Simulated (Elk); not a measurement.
Single-point calculation of Cr

System: Cr (8 atoms in the cell).
Method: DFT, PBE, all-electron APW+lo, core hole, Dirac cores, scalar-relativistic bands (Elk 11.2.3 (patched build)).

The structure was built on a prototype by a generator; it need not be a known phase. The run did not end well. It belongs to a series of runs on one base structure; here: hole of 0.5 electron in 1s of atom 1 (Cr).

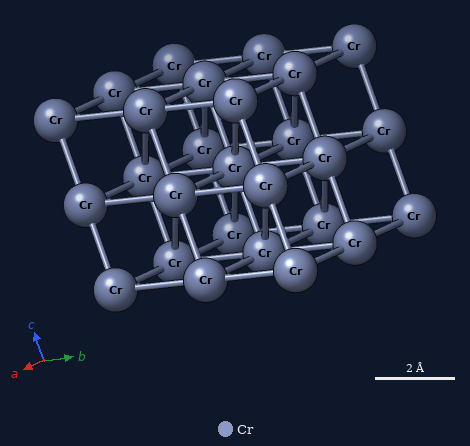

**Figure 1.** The structure as given in the input (ball-and-stick view of the cell of the calculation, seen at an oblique angle). Near neighbours in the crystal (not all of them lie inside the picture): Cr has 8 Cr at 2.48 Å.

**Input (elk.in)**
```
tasks
  0

xctype
  20

rgkmax
  7.0

gmaxvr
  12.0

lmaxapw
  8

lmaxo
  6

lmaxi
  3

nrmtscf
  1.5

nempty
  12

epspot
  1e-06

epsengy
  1e-05

maxscl
  120

lradstp
  4

swidth
  0.003

reducebf
  0.5

spinpol
  .true.

sppath
  './'

avec
  -5.41463588625 5.41463588625 5.41463588625
  5.41463588625 -5.41463588625 5.41463588625
  5.41463588625 5.41463588625 -5.41463588625

atoms
  2
  'Cr_h1.in'
  1
  0.000000000000 0.000000000000 0.000000000000   0.000 0.000 -0.500
  'Cr.in'
  7
  0.000000000000 0.000000000000 0.500000000000   0.000 0.000 -0.500
  0.000000000000 0.500000000000 0.000000000000   0.000 0.000 -0.500
  0.000000000000 0.500000000000 0.500000000000   0.000 0.000 -0.500
  0.500000000000 0.000000000000 0.000000000000   0.000 0.000 -0.500
  0.500000000000 0.000000000000 0.500000000000   0.000 0.000 -0.500
  0.500000000000 0.500000000000 0.000000000000   0.000 0.000 -0.500
  0.500000000000 0.500000000000 0.500000000000   0.000 0.000 -0.500

ngridk
  6 6 6
```

Run on 2 threads of Intel Xeon (Sapphire Rapids), 64 GiB of memory available, shared host.

Command:
```bash
OMP_NUM_THREADS=2 elk
```

**INFO.OUT (set-up, first and last loops)**
```
┌─────────────────────────┐
│ Elk code version 11.2.3 │
└─────────────────────────┘

All units are atomic (Hartree, Bohr, etc.)

┌─────────────────────────────────────────────────┐
│ Ground-state run starting from atomic densities │
└─────────────────────────────────────────────────┘

Lattice vectors :
  -5.414635886       5.414635886       5.414635886
   5.414635886      -5.414635886       5.414635886
   5.414635886       5.414635886      -5.414635886

Reciprocal lattice vectors :
 -0.7049393871E-17  0.5802038622      0.5802038622
  0.5802038622     -0.7049393871E-17  0.5802038622
  0.5802038622      0.5802038622     -0.7049393871E-17

Unit cell volume      :    634.9912826
Brillouin zone volume :   0.3906356201

Muffin-tin inner radius fraction :   0.1000000000E-01

Nuclei treated as point charges

Species : 1 (Cr_h1)
 parameters loaded from : Cr_h1.in
 name : chromium
 nuclear charge    :   -24.00000000
 electronic charge :    24.00000000
 atomic mass :    94783.09202
 muffin-tin radius :    2.220000000
 number of radial points in muffin-tin :    749
 inner part over the whole radius :   0.9272566373E-02
 number on inner part of muffin-tin    :    529
 approximate nuclear radius :   0.6987106690E-04
 number of mesh points to nuclear radius :    262
 atomic positions (lattice), magnetic fields (Cartesian) :
  1 :   0.00000000  0.00000000  0.00000000    0.00000000  0.00000000 -0.50000000

Species : 2 (Cr)
 parameters loaded from : Cr.in
 name : chromium
 nuclear charge    :   -24.00000000
 electronic charge :    24.00000000
 atomic mass :    94783.09202
 muffin-tin radius :    2.220000000
 number of radial points in muffin-tin :    749
 inner part over the whole radius :   0.9272566373E-02
 number on inner part of muffin-tin    :    529
 approximate nuclear radius :   0.6987106690E-04
 number of mesh points to nuclear radius :    262
 atomic positions (lattice), magnetic fields (Cartesian) :
  1 :   0.00000000  0.00000000  0.50000000    0.00000000  0.00000000 -0.50000000
  2 :   0.00000000  0.50000000  0.00000000    0.00000000  0.00000000 -0.50000000
  3 :   0.00000000  0.50000000  0.50000000    0.00000000  0.00000000 -0.50000000
  4 :   0.50000000  0.00000000  0.00000000    0.00000000  0.00000000 -0.50000000
  5 :   0.50000000  0.00000000  0.50000000    0.00000000  0.00000000 -0.50000000
  6 :   0.50000000  0.50000000  0.00000000    0.00000000  0.00000000 -0.50000000
  7 :   0.50000000  0.50000000  0.50000000    0.00000000  0.00000000 -0.50000000

Total number of atoms per unit cell :    8
Total muffin-tin volume :    366.6380375
 ratio of muffin-tin to unit cell volume :   0.5773906628

Spin treatment :
 spin-polarised
 global magnetic field (Cartesian) :    0.000000000       0.000000000       0.000000000
 collinear magnetisation in z-direction

Number of Bravais lattice symmetries :   48
Number of crystal symmetries         :   48
Crystal has inversion symmetry
Real symmetric eigensolver will be used

k-point grid :      6     6     6
k-point offset :    0.000000000       0.000000000       0.000000000
k-point set is reduced with full crystal symmetry group
Total number of k-points :       16

Muffin-tin radius times maximum |G+k| :    7.000000000
 using average radius
Maximum |G+k| for APW functions       :    3.153153153
Maximum (1/2)|G+k|²                   :    4.971187404
Maximum |G| for potential and density :    12.00000000
Constant for pseudocharge density :    7
 order of it for each species :   14  14
 order of it for pair densities of each species (exact exchange by exxq0 0: 14) :   10  10
Radial integration step length :    4

G-vector grid sizes :     36    36    36
Number of G-vectors :    18533

Maximum angular momentum used for
 APW functions            :    8
 outer part of muffin-tin :    6
 inner part of muffin-tin :    3

Total nuclear charge    :   -192.0000000
Total core charge       :    79.50000000
Total valence charge    :    112.5000000
Total excess charge     :    0.000000000
Total electronic charge :    192.0000000

Effective Wigner radius, rₛ :   0.9242567729

Number of empty states         :     96
Total number of valence states :    306
Total number of core states    :     80

Third-order local-orbitals added for an l without core states : T
Total number of local-orbitals :    184

Exchange-correlation functional :     20     0     0
 Perdew-Burke-Ernzerhof, Phys. Rev. Lett. 77, 3865 (1996)
 gradient requirement :    1
 generalised gradient approximation (GGA)

Smearing type :    3
 Fermi-Dirac
Smearing width :   0.3000000000E-02
Effective electronic temperature (K) :    947.3250744

Mixing type :    3
 Broyden mixing, J. Phys. A: Math. Gen. 17, L317 (1984)

Kohn-Sham potential initialised from atomic data

┌──────────────────────────────┐
│ Self-consistent loop started │
└──────────────────────────────┘

┌─────────────────┐
│ Loop number : 1 │
└─────────────────┘

Energies :
 Fermi                       :     0.35264711420297
 sum of occupied eigenvalues :     -4787.3150062785
 electron kinetic            :      8348.2484432597
 core electron kinetic       :      7584.1237452443
 Coulomb                     :     -16264.254989431
 Coulomb potential           :     -12699.206982240
 nuclear-nuclear             :     -1548.5425122117
 electron-nuclear            :     -16791.876741858
 Hartree                     :      2076.1642646387
 Madelung                    :     -9914.6514983108
 xc potential                :     -436.12654814883
 xc effective B-field        :    -0.67792801395975E-01
 external B-field            :      0.0000000000000
 exchange                    :     -374.10833005498
 correlation                 :     -8.8131718827284
 electron entropic           :    -0.65056999613029E-02
 total energy                :     -8298.9345538087
 (external B-field energy excluded from total)

Density of states at Fermi energy :    217.5275169
 (states/Hartree/unit cell)

Estimated indirect band gap :   0.6795367974E-03
 from k-point 11 to k-point 11
Estimated direct band gap   :   0.6795367974E-03
 at k-point 11

Charges :
 core                        :    79.50000000
 valence                     :    112.5000000
 interstitial                :    14.79241985
 muffin-tins (core leakage)
  species : 1 (Cr_h1)
   atom 1                    :    22.12373689     ( -0.7137547673E-06)
  species : 2 (Cr)
   atom 1                    :    22.14118513     ( -0.7512166622E-06)
   atom 2                    :    22.14118513     ( -0.7512166622E-06)
   atom 3                    :    22.17303425     ( -0.7512165414E-06)
   atom 4                    :    22.14118513     ( -0.7512166622E-06)
   atom 5                    :    22.17303425     ( -0.7512165414E-06)
   atom 6                    :    22.17303425     ( -0.7512165414E-06)
   atom 7                    :    22.14118513     ( -0.7512166622E-06)
 total in muffin-tins        :    177.2075801
 total calculated charge     :    191.9998339
 total charge                :    192.0000000
 error                       :   0.1660772027E-03

Moments :
 interstitial                :  -0.2279250267
 muffin-tins
  species : 1 (Cr_h1)
   atom 1                    :   0.7791831651
  species : 2 (Cr)
   atom 1                    :   0.5889365939
   atom 2                    :   0.5889365939
   atom 3                    :   0.5849319037
   atom 4                    :   0.5889365939
   atom 5                    :   0.5849319037
   atom 6                    :   0.5849319037
   atom 7                    :   0.5889365939
 total in muffin-tins        :    4.889725252
 total moment                :    4.661800225

┌─────────────────┐
│ Loop number : 2 │
└─────────────────┘

Energies :
 Fermi                       :     0.35166729072354
 sum of occupied eigenvalues :     -4787.8261639589
 electron kinetic            :      8347.5092129463
 core electron kinetic       :      7583.3183356787
 Coulomb                     :     -16265.395921865
 Coulomb potential           :     -12698.860096580
 nuclear-nuclear             :     -1548.5425122117
 electron-nuclear            :     -16794.531655054
 Hartree                     :      2077.6782454010
 Madelung                    :     -9915.9658735749
 xc potential                :     -436.32332776843
 xc effective B-field        :    -0.68177107652447E-01
 external B-field            :      0.0000000000000
 exchange                    :     -374.20893268929
 correlation                 :     -8.8124246483079
 electron entropic           :    -0.65794901668360E-02
 total energy                :     -8300.9146457463
 (external B-field energy excluded from total)

Density of states at Fermi energy :    220.2710068
 (states/Hartree/unit cell)

Estimated indirect band gap :   0.7192139681E-03
 from k-point 11 to k-point 11
Estimated direct band gap   :   0.7192139681E-03
 at k-point 11

Charges :
 core                        :    79.50000000
 valence                     :    112.5000000
 interstitial                :    14.72797410
 muffin-tins (core leakage)
  species : 1 (Cr_h1)
   atom 1                    :    22.15493913     ( -0.7137550284E-06)
  species : 2 (Cr)
   atom 1                    :    22.14749597     ( -0.7512167919E-06)
   atom 2                    :    22.14749597     ( -0.7512167919E-06)
   atom 3                    :    22.17570096     ( -0.7512169162E-06)
   atom 4                    :    22.14749597     ( -0.7512167919E-06)
   atom 5                    :    22.17570096     ( -0.7512169162E-06)
   atom 6                    :    22.17570096     ( -0.7512169162E-06)
   atom 7                    :    22.14749597     ( -0.7512167919E-06)
 total in muffin-tins        :    177.2720259
 total calculated charge     :    191.9998242
 total charge                :    192.0000000
 error                       :   0.1757908257E-03

Moments :
 interstitial                :  -0.2297020693
 muffin-tins
  species : 1 (Cr_h1)
   atom 1                    :   0.7872365456
  species : 2 (Cr)
   atom 1                    :   0.5900924568
   atom 2                    :   0.5900924568
   atom 3                    :   0.5845370839
   atom 4                    :   0.5900924568
   atom 5                    :   0.5845370839
   atom 6                    :   0.5845370839
   atom 7                    :   0.5900924568
 total in muffin-tins        :    4.901217625
 total moment                :    4.671515555

RMS change in Kohn-Sham potential (target) :    4.411770756     (  0.1000000000E-05)
Absolute change in total energy (target)   :    1.980091938     (  0.1000000000E-04)

[... loops left out ...]

┌──────────────────┐
│ Loop number : 25 │
└──────────────────┘

Energies :
 Fermi                       :     0.40050596376146
 sum of occupied eigenvalues :     -4788.4364966981
 electron kinetic            :      8392.3764217261
 core electron kinetic       :      7582.1347350645
 Coulomb                     :     -16303.375270831
 Coulomb potential           :     -12679.038360280
 nuclear-nuclear             :     -1548.5425122117
 electron-nuclear            :     -16891.594371339
 Hartree                     :      2136.7616127199
 Madelung                    :     -9963.8560906907
 xc potential                :     -501.77444794255
 xc effective B-field        :    -0.13667179288516E-03
 external B-field            :      0.0000000000000
 exchange                    :     -378.06699761744
 correlation                 :     -8.7846280371482
 electron entropic           :    -0.45967224007755E-02
 total energy                :     -8297.8550714816
 (external B-field energy excluded from total)

Density of states at Fermi energy :    148.0323634
 (states/Hartree/unit cell)

Estimated indirect band gap :   0.8042893620E-03
 from k-point 13 to k-point 2
Estimated direct band gap   :   0.1140199146E-02
 at k-point 2

Charges :
 core                        :    79.50000000
 valence                     :    112.5000000
 interstitial                :    12.02373727
 muffin-tins (core leakage)
  species : 1 (Cr_h1)
   atom 1                    :    22.57186923     ( -0.7137614180E-06)
  species : 2 (Cr)
   atom 1                    :    22.48265663     ( -0.7512305462E-06)
   atom 2                    :    22.48265663     ( -0.7512305462E-06)
   atom 3                    :    22.49125565     ( -0.7512300844E-06)
   atom 4                    :    22.48265663     ( -0.7512305462E-06)
   atom 5                    :    22.49125565     ( -0.7512300844E-06)
   atom 6                    :    22.49125565     ( -0.7512300844E-06)
   atom 7                    :    22.48265663     ( -0.7512305462E-06)
 total in muffin-tins        :    179.9762627
 total calculated charge     :    191.9992974
 total charge                :    192.0000000
 error                       :   0.7026286378E-03

Moments :
 interstitial                :   0.6974106859E-03
 muffin-tins
  species : 1 (Cr_h1)
   atom 1                    :  -0.2111673914E-01
  species : 2 (Cr)
   atom 1                    :   0.2971566124E-01
   atom 2                    :   0.2971566124E-01
   atom 3                    :  -0.3016631336E-01
   atom 4                    :   0.2971566124E-01
   atom 5                    :  -0.3016631336E-01
   atom 6                    :  -0.3016631336E-01
   atom 7                    :   0.2971566124E-01
 total in muffin-tins        :   0.7246965756E-02
 total moment                :   0.7944376442E-02

RMS change in Kohn-Sham potential (target) :   0.4259876450E-04 (  0.1000000000E-05)
Absolute change in total energy (target)   :   0.1553918701E-02 (  0.1000000000E-04)

┌──────────────────┐
│ Loop number : 26 │
└──────────────────┘
```

**File EVALCORE.OUT**
```
Species :    1 (Cr_h1), atom :    1
 n =  1, l =  0, k =  1 :   -220.5473696
 n =  2, l =  0, k =  1 :   -25.02478716
 n =  2, l =  1, k =  1 :   -21.53027589
 n =  2, l =  1, k =  2 :   -21.18845135

Species :    2 (Cr), atom :    1
 n =  1, l =  0, k =  1 :   -215.6022234
 n =  2, l =  0, k =  1 :   -24.06179645
 n =  2, l =  1, k =  1 :   -20.35970082
 n =  2, l =  1, k =  2 :   -20.04206721

Species :    2 (Cr), atom :    2
 n =  1, l =  0, k =  1 :   -215.6022234
 n =  2, l =  0, k =  1 :   -24.06179645
 n =  2, l =  1, k =  1 :   -20.35970082
 n =  2, l =  1, k =  2 :   -20.04206721

Species :    2 (Cr), atom :    3
 n =  1, l =  0, k =  1 :   -215.6006958
 n =  2, l =  0, k =  1 :   -24.05997853
 n =  2, l =  1, k =  1 :   -20.35791341
 n =  2, l =  1, k =  2 :   -20.04027761

Species :    2 (Cr), atom :    4
 n =  1, l =  0, k =  1 :   -215.6022234
 n =  2, l =  0, k =  1 :   -24.06179645
 n =  2, l =  1, k =  1 :   -20.35970082
 n =  2, l =  1, k =  2 :   -20.04206721

Species :    2 (Cr), atom :    5
 n =  1, l =  0, k =  1 :   -215.6006958
 n =  2, l =  0, k =  1 :   -24.05997853
 n =  2, l =  1, k =  1 :   -20.35791341
 n =  2, l =  1, k =  2 :   -20.04027761

Species :    2 (Cr), atom :    6
 n =  1, l =  0, k =  1 :   -215.6006958
 n =  2, l =  0, k =  1 :   -24.05997853
 n =  2, l =  1, k =  1 :   -20.35791341
 n =  2, l =  1, k =  2 :   -20.04027761

Species :    2 (Cr), atom :    7
 n =  1, l =  0, k =  1 :   -215.6022234
 n =  2, l =  0, k =  1 :   -24.06179645
 n =  2, l =  1, k =  1 :   -20.35970082
 n =  2, l =  1, k =  2 :   -20.04206721
```

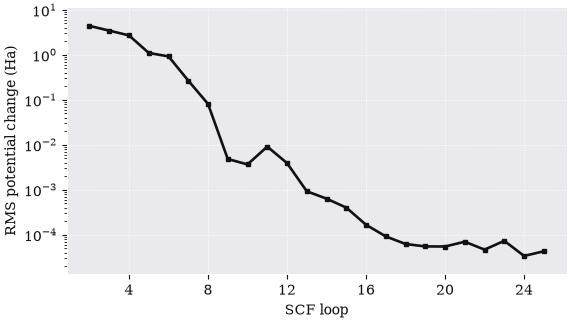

**Figure 2.** Convergence of the self-consistent field: RMS potential change against the SCF loop. The run ended after 25 loops.

**Outcome**

- outcome: stopped at the time limit
- space group (tolerance 0.01 Å): Im-3m (229)
- wall time: 15 min (CPU time 27 min)
- peak memory: 0.22 GiB

**What went wrong**

The run was cut off by its time limit, so the output is incomplete.
